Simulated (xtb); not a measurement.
# Energy and gradient calculation, with input and output: C$_{2}$H$_{2}$Zn

C$_{2}$H$_{2}$Zn, computed with GFN0-xTB (xtb 6.7.1 later snapshot).

The geometry comes from this level: GFN2-xTB.

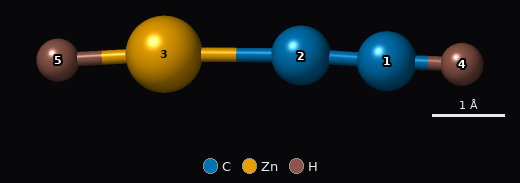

Figure 1. The input geometry (ball-and-stick view, seen on its broad side; atoms are numbered from 1 in the order of the input). Sticks mark near contacts. Bond lengths as drawn: C–C 1.20 Å, C–H 1.06 Å, C–Zn 1.92 Å and H–Zn 1.49 Å.

Summary:

- outcome: converged
- electrons treated: 12
- total energy: −6.172726 hartree
- dispersion energy: −0.000777 hartree
- basis functions: 16
- largest force: 0.342 eV/Å
- HOMO: −12.58 eV
- LUMO: −6.23 eV
- dipole moment: 0.37 D
- hardware: 1 thread of Arm Neoverse N1, 54 GiB of memory available, shared host
- peak memory: 0.074 GiB

Input (coord):
```
$coord
     -2.428373659189      1.207610582681      1.231780179815  c
     -0.580334892873      0.205810072233      0.363073080324  c
      2.384172965134     -1.235673015632     -1.152676244238  zn
     -4.051289352279      2.052091393254      2.024104549348  h
      4.675787144684     -2.229839032536     -2.466281565249  h
$end
```

File detailed.inp:
```
$chrg 0
$spin 0
$end
```

Command:
```bash
xtb coord --gfn 0 --input detailed.inp --grad -P 1 > run.log 2> xtb.err
```

Output:
```
* xtb version 6.7.1
   ID    Z sym.   atoms
    1    6 c      1, 2
    2   30 zn     3
    3    1 h      4, 5

           -------------------------------------------------
          |                Calculation Setup                |
           -------------------------------------------------

          program call               : xtb coord --gfn 0 --input detailed.inp --grad -P 1
          coordinate file            : coord
          omp threads                :                     1

           -------------------------------------------------
          |                 G F N 0 - x T B                 |
           -------------------------------------------------

      * Hamiltonian:
        H0-scaling (s, p, d)           2.000000    2.486800    2.270000
        zeta-weighting                 1.000000
      * Dispersion:
        s8                             2.850000
        a1                             0.800000
        a2                             4.600000
        s9                             0.000000
      * Repulsion:
        kExp                           1.500000
        rExp                           1.000000
      * Coulomb:
        alpha                          0.000000
        third order                    atomic
        anisotropic                    false
      * Polar bond correction:
        rad-shift                      0.053700
        strength                      -0.012900
        en-exp                         3.484700
        en-scale                       0.509700

          ...................................................
          :                      SETUP                      :
          :.................................................:
          :  # basis functions                  16          :
          :  # atomic orbitals                  16          :
          :  # shells                           10          :
          :  # electrons                        12          :
          :  electronic temp.          300.0000000     K    :
          :  accuracy                    1.0000000          :
          :  -> integral cutoff          0.2500000E+02      :
          :  -> integral neglect         0.1000000E-07      :
          ...................................................
  Checking positiv definite overlap ...  done.

         #    Occupation            Energy/Eh            Energy/eV
      -------------------------------------------------------------
         1        2.0000           -0.6497620             -17.6809
         2        2.0000           -0.5812781             -15.8174
         3        2.0000           -0.5086077             -13.8399
         4        2.0000           -0.4750412             -12.9265
         5        2.0000           -0.4621510             -12.5758
         6        2.0000           -0.4621436             -12.5756 (HOMO)
         7                         -0.2289464              -6.2299 (LUMO)
         8                         -0.2289030              -6.2288
         9                         -0.1917592              -5.2180
        10                         -0.1153364              -3.1385
        11                         -0.0657173              -1.7883
       ...                                ...                  ...
        16                          1.1881527              32.3313
      -------------------------------------------------------------
                  HL-Gap            0.2331972 Eh            6.3456 eV
             Fermi-level            0.0000000 Eh            0.0000 eV

 EHT (total)                   0 d,  0 h,  0 min,  0.001 sec
 EHT setup                      ...        0 min,  0.000 sec (  4.727%)
 Coordination number            ...        0 min,  0.000 sec (  2.796%)
 EEQ model density              ...        0 min,  0.000 sec (  2.397%)
 D4 Dispersion                  ...        0 min,  0.000 sec ( 12.755%)
 Integral evaluation            ...        0 min,  0.000 sec ( 17.777%)
 Cholesky factorization         ...        0 min,  0.000 sec (  3.666%)
 Zeroth order Hamiltonian       ...        0 min,  0.000 sec ( 18.381%)
 Gradient calculation           ...        0 min,  0.000 sec ( 28.815%)

         :::::::::::::::::::::::::::::::::::::::::::::::::::::
         ::                     SUMMARY                     ::
         :::::::::::::::::::::::::::::::::::::::::::::::::::::
         :: total energy              -6.172725833449 Eh    ::
         :: gradient norm              0.010988212008 Eh/a0 ::
         :: HOMO-LUMO gap              6.345618638674 eV    ::
         ::.................................................::
         :: H0 energy                 -6.277967227396 Eh    ::
         :: repulsion energy           0.143017185131 Eh    ::
         :: electrostat energy        -0.036998663942 Eh    ::
         :: -> Gsolv                   0.000000000000 Eh    ::
         ::    -> Gsasa                0.000000000000 Eh    ::
         ::    -> Gshift               0.000000000000 Eh    ::
         :: dispersion energy         -0.000777127243 Eh    ::
         :: short-range corr.          0.000000000000 Eh    ::
         :: add. restraining           0.000000000000 Eh    ::
         :: total charge               0.000000000000 e     ::
         :::::::::::::::::::::::::::::::::::::::::::::::::::::

           -------------------------------------------------
          |                Property Printout                |
           -------------------------------------------------

    * Orbital Energies and Occupations

         #    Occupation            Energy/Eh            Energy/eV
      -------------------------------------------------------------
         1        2.0000           -0.6497620             -17.6809
         2        2.0000           -0.5812781             -15.8174
         3        2.0000           -0.5086077             -13.8399
         4        2.0000           -0.4750412             -12.9265
         5        2.0000           -0.4621510             -12.5758
         6        2.0000           -0.4621436             -12.5756 (HOMO)
         7                         -0.2289464              -6.2299 (LUMO)
         8                         -0.2289030              -6.2288
         9                         -0.1917592              -5.2180
        10                         -0.1153364              -3.1385
        11                         -0.0657173              -1.7883
        12                         -0.0617846              -1.6812
        13                         -0.0474343              -1.2908
        14                          0.2041707               5.5558
        15                          0.9929432              27.0194
        16                          1.1881527              32.3313
      -------------------------------------------------------------
                  HL-Gap            0.2331972 Eh            6.3456 eV
             Fermi-level            0.0000000 Eh            0.0000 eV

     #   Z          covCN         q      C6AA      α(0)
     1   6          1.910    -0.293    40.758    10.299
     2   6          1.826     0.143    28.170     8.565
     3  30          1.736    -0.201   122.482    21.723
     4   1          0.928     0.201     1.094     1.636
     5   1          0.889     0.150     1.395     1.848

 Mol. C6AA /au·bohr⁶  :        618.698760
 Mol. C8AA /au·bohr⁸  :      28092.755520
 Mol. α(0) /au        :         44.070827

Wiberg/Mayer (AO) data.
largest (>0.10) Wiberg bond orders for each atom

 ---------------------------------------------------------------------------
     #   Z sym  total        # sym  WBO       # sym  WBO       # sym  WBO
 ---------------------------------------------------------------------------
     1   6      3.964 --     2      2.931     4      0.960
     2   6      3.740 --     1      2.931     3      0.773
     3  30      1.730 --     5      0.870     2      0.773
     4   1      0.985 --     1      0.960
     5   1      0.907 --     3      0.870
 ---------------------------------------------------------------------------

Topologies differ in total number of bonds
Writing topology from bond orders to xtbtopo.mol

 dipole moment from electron density (au)
     X       Y       Z
  -0.0833  -0.0142   0.1206  total (Debye):    0.374

           -------------------------------------------------
          | TOTAL ENERGY               -6.172725833449 Eh   |
          | GRADIENT NORM               0.010988212008 Eh/α |
          | HOMO-LUMO GAP               6.345618638674 eV   |
           -------------------------------------------------

------------------------------------------------------------------------
------------------------------------------------------------------------
 total:
 *  cpu-time:     0 d,  0 h,  0 min,  0.012 sec
 * ratio c/w:     1.000 speedup
 SCF:
 *  cpu-time:     0 d,  0 h,  0 min,  0.001 sec
 * ratio c/w:     0.999 speedup
```

Standard error:
```
normal termination of xtb
```
